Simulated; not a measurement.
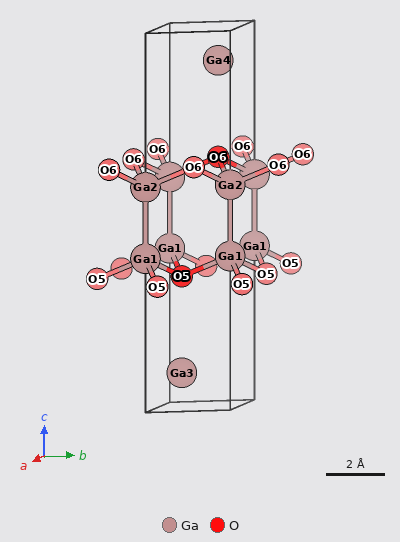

*The structure as given in the input (ball-and-stick view of the cell of the calculation, seen slightly off an axis; neighbours outside the cell are drawn fainter; atoms are numbered from 1 in the order of the input). An atom can appear more than once, as a periodic image.*

# Single-point calculation, with input and output: Ga$_{2}$O

System: Ga$_{2}$O (P-3m1, 6 atoms in the cell).
Method: DFT PBE, scalar-relativistic, plane waves, PAW, no spin polarisation.

It belongs to a series of runs on one base structure; here: states by energy: transport at constant relaxation time. Figures and captions count atoms from 1; the log counts them from 0 in places.

Input:
```yaml
crystal:
  lattice:
    - [3.0552007146, 0.0, 0.0]
    - [-1.5276003573, 2.6458814325, 0.0]
    - [0.0, 0.0, 13.39748682]
  atoms:
    - { symbol: Ga, position: [0.0, 0.0, 0.4059439932] }
    - { symbol: Ga, position: [0.0, 0.0, 0.5940560068] }
    - { symbol: Ga, position: [0.6666666667, 0.3333333333, 0.0937134107] }
    - { symbol: Ga, position: [0.3333333333, 0.6666666667, 0.9062865893] }
    - { symbol: O, position: [0.6666666667, 0.3333333333, 0.3481275516] }
    - { symbol: O, position: [0.3333333333, 0.6666666667, 0.6518724484] }
basis:
  ecutwfc: 420
kpoints:
  mp_grid: { grid: [12, 12, 4] }
hamiltonian:
  xc: pbe
scf:
  occupations: { method: fermi_dirac, width: 0.15 }
output:
  eigenvalues: true
  states_by_energy: {}
checkpoint:
  read: start.run
  write: ck
  compress: false
  write_wavefunctions: false
  write_every: 100000
```

Run on 2 threads of Oxide Virtual Turin-like (Zen 5), 32 GiB of memory available, shared host.

Run as:
```bash
dft run input.yaml --threads 2 --pin off --max-ram 6144MiB --backend cpu --events-out ev --progress --plain --runs-dir out
```

Output:
```
Warning: checkpoint.read: basis.xc_grid differs: saved 2, current 1 (points along each axis for each point of the dense box; where the key is left out runs that use forces, runs that use the stress, dielectric runs by a finite field, finite-displacement phonons, runs of phonons.displacement_patterns under a GGA or a meta-GGA, phonons by method: dfpt, dielectric runs by the response, runs on support functions, runs on PAW files under a meta-GGA or a hybrid on one, runs at kind: all_electron or under a hybrid on a GGA, runs under a text's formulas of a gradient, and runs on PAW files that evaluate rPW86 or Becke's exchange or LYP's correlation can take a finer level, which can go by the root key accuracy; a number is taken as typed: the saved number, typed, holds this deck to the state's level, where the deck is accepted there); the SCF iterates at this deck's level from the saved density; a trajectory continued from that state goes on on another energy surface; basis.xc_grid: 2, typed and accepted, keeps it on the saved one
band count auto-derived: 40 (N_el = 64.0; filled up to band 32; 39 by the electrons, moments and atoms)
Engine: dft, x86_64-unknown-linux-gnu
Pseudopotentials: kind: paw
Pseudopotential: Ga, paw, valence charge 13, recommended cutoff 420 eV (normal), Ga.paw
Pseudopotential: O, paw, valence charge 6, recommended cutoff 420 eV (normal), O.paw
Functional definition: PBE
  parameter kappa = 0.804
  parameter beta = 0.06672455060314922
  exchange = pbe_x(kappa = kappa, mu = beta*pi^2/3)
  correlation = pbe_c(beta = beta)
Crystal: 6 atoms, lattice volume = 108.301 Å³
Basis set: ecut = 420 eV, 2061 PW (Γ)
Bands: 40, of which v1, the nominal top of the filled ones, is band 32 counted from 1 (31 counted from 0)
Symmetry: 12 space group operations
Space group: P-3m1 (ITA 164), of the structure as read, at distance tolerance 4.8e-5 Å
k-points: 69 of 576
Non-local potential: Ga, projectors of the file, l = 0: 2, l = 1: 2, l = 2: 3, l = 3: 1
Non-local potential: O, projectors of the file, l = 0: 2, l = 1: 2, l = 2: 1
PAW form: soft (Blöchl's): semilocal exchange-correlation on the pseudo side does not see the compensation charge
PAW one-centre angular grid: Ga, 590 points (default); XC on 64 Gauss nodes
PAW one-centre angular grid: O, 110 points (default); XC on 64 Gauss nodes
Initial density: read from a saved state, or passed on in memory by an earlier SCF of this step, an earlier step, the calling program or the single point that the run made first
Initial wavefunctions: pseudopotential atomic-orbital guess
Functional: x = pbe(κ = 0.804, μ = 0.2195149727645171), c = pbe(β = 0.06672455060314922)
iter 1 solved again at ethr=9.33e-8 eV; its pass at ethr=3.10e-3 eV (dr2=5.97e-5 eV) is discarded
SCF iter   1: F=—  HF=-16267.245765 eV  |F-HF|=—  |Δ(HF+E_count)|=         —  Δρ=7.08e-7  dr2=3.02e-10  ethr=9.33e-8  ⟨swp⟩=3.3  Hψ=17448  notcnv=0
eigensolver tolerance schedule: the retry pair's looser diagonalisation over-reported the residual by 197497.08 of it (diagonalisation noise at an unbounded share of the residual, at the tolerance the schedule requests for it); recorded, not acted on — ethr = c·dr2/N_el stays at c = 1.0e-1
preconditioner: auto → LDOS  [metal: Δε(μ)=0.093 eV  Ē_g=16.199 eV  σ=0.150 eV  W_gap=0.15  n_scr=28 (ndim 8)  ℏωp=28.5 eV  f_vac=0.114  D(μ)=1.18/eV (n_scr^D=4)  β→1.0]
SCF iter   2: F=-16267.245765 eV  HF=-16267.245765 eV  |F-HF|=7.69e-10  |Δ(HF+E_count)|=   4.64e-8  Δρ=9.49e-7  dr2=8.91e-10  ethr=1.00e-12  ⟨swp⟩=7.1  Hψ=11146  notcnv=0
SCF 1 converged in 2 iterations: F = -16267.245765 eV  dr2 = 8.91e-10
  greatest PAW one-centre occupation: 0.996 electrons in one spin orbital (limit 2), on the Ga atom at site 1 (counted from 0), in its partial waves of l = 2
NSCF: frozen V_eff on 8 k-points
SCF converged after 2 iterations
Free energy (F): -16267.245765 eV
Harris-Foulkes:  -16267.245765 eV  (|F-HF|=7.69e-10)
Internal energy: -16267.156985 eV  (E = F + TS)
E sigma→0 (E₀):  -16267.201375 eV
Entropy (-TS):   -0.088780 eV (-14.797 meV/atom)
Fermi energy:    7.360335 eV
--- Per-component energies (eV) ---
  E_band       = -319.371827
  E_kinetic    = 807.208363
  E_local      = -10041.246519  (includes V_loc(G=0)·N_el)
  E_nonlocal   = 1795.554211
  E_hartree    = 4624.771405
  E_xc         = -421.192646
  E_vxc        = -416.178389  (∫ρ·V_xc dr)
  E_paw        = -8270.168091  (= ΣΔE_a)
  E_vpaw       = -1714.256029  (= ΣTr[D̂ρ^β])
  E_aug_tail   = 0.004538  (compensation charges beyond the density's cutoff)
  E_ewald      = -4762.088245
  E_smearing   = -0.088780  (= −TS)
  E_closure    = -0.000000  (closes the sum)
  Σ components = -16267.245765   (vs F -16267.245765, Δ=0.00e0)
--- Band table (eV; the first three rows and the last of 69) ---
  k-point 0: bands = ["-13.5486", "-13.4889", "-8.4698", "-8.4698", "-8.4603", "-8.4603", "-8.3663", "-8.1997", "-8.1997", "-8.0805", "-8.0805", "-8.0217", "-7.5414", "-7.5154", "-7.4620", "-7.4620", "-7.4592", "-7.4592", "-7.3948", "-7.3948", "-7.3472", "-7.3472", "-2.2399", "-1.6071", "0.3501", "1.6569", "3.2713", "3.2713", "3.2973", "3.2973", "4.1608", "6.0060", "6.7592", "9.9424", "10.7422", "14.5216", "15.7223", "16.0564", "16.0564", "17.2654"]
  k-point 1: bands = ["-13.5486", "-13.4889", "-8.4698", "-8.4698", "-8.4603", "-8.4603", "-8.3663", "-8.1997", "-8.1997", "-8.0805", "-8.0805", "-8.0217", "-7.5415", "-7.5154", "-7.4620", "-7.4620", "-7.4592", "-7.4592", "-7.3948", "-7.3948", "-7.3472", "-7.3472", "-2.2349", "-1.6195", "0.3899", "1.5914", "3.2711", "3.2711", "3.2971", "3.2971", "4.2947", "5.7136", "7.0035", "9.7242", "10.9688", "14.2138", "16.0563", "16.0563", "16.1395", "17.2659"]
  k-point 2: bands = ["-13.5486", "-13.4889", "-8.4698", "-8.4698", "-8.4603", "-8.4603", "-8.3664", "-8.1997", "-8.1997", "-8.0805", "-8.0805", "-8.0217", "-7.5415", "-7.5154", "-7.4620", "-7.4620", "-7.4592", "-7.4592", "-7.3948", "-7.3948", "-7.3472", "-7.3472", "-2.2297", "-1.6317", "0.4331", "1.5248", "3.2710", "3.2710", "3.2968", "3.2968", "4.4632", "5.4510", "7.1882", "9.5508", "11.1516", "13.9777", "16.0562", "16.0562", "16.5347", "17.2663"]
  k-point 68: bands = ["-12.8673", "-12.8673", "-8.3748", "-8.3748", "-8.3236", "-8.2105", "-8.2105", "-8.1766", "-8.1766", "-7.9694", "-7.5134", "-7.5064", "-7.5064", "-7.4898", "-7.4898", "-7.4053", "-7.4053", "-7.4021", "-7.3925", "-7.3754", "-7.3503", "-7.3503", "-1.1180", "-0.6137", "0.3648", "0.3648", "2.7108", "2.7108", "4.4464", "4.4464", "5.1264", "6.2366", "7.6126", "7.6126", "8.4680", "9.4686", "9.4686", "11.7430", "12.0978", "12.0978"]
```

Key numbers:

- outcome: converged
- space group (tolerance 0.01 Å): P-3m1 (164)
- electrons treated: 64
- free energy: −16267.2458 eV
- Fermi energy: 7.360 eV
- gap on the k-point mesh: none (metallic)
- wall time: 18 min (CPU time 34 min)
- peak memory: 1.2 GiB

Results for this metal are sensitive to the k-point mesh.
